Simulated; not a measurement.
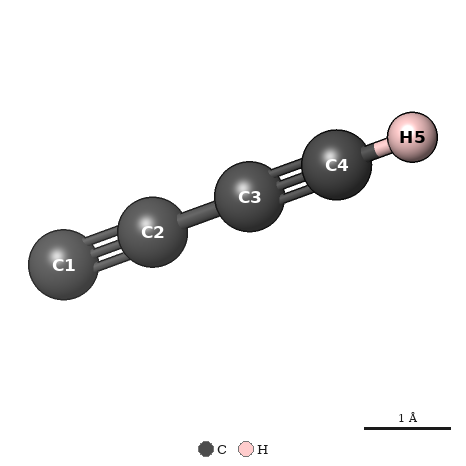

Numbered structure. State: charge −1, singlet. The geometry was computed by an optimisation with PBE0-D4/def2-TZVPD. No frequency run is at hand to confirm it as a minimum.

How are the neighbours of atom 2 arranged?

C2 has 2 neighbours (C1 at 1.25, C3 at 1.36 Å); the arrangement is linear.

What is the geometry at C3?

C3 has 2 neighbours (C2 at 1.36, C4 at 1.22 Å); the arrangement is linear.

Describe the coordination of atom 4.

C4 has 2 neighbours (C3 at 1.22, H5 at 1.06 Å); the arrangement is linear.

The PBE0-D4/def2-TZVPD relaxation behind this (5 atoms in its input) took 11 s of wall time on 2 threads of Arm Neoverse V2. The host was shared with other jobs. The program was a development build.
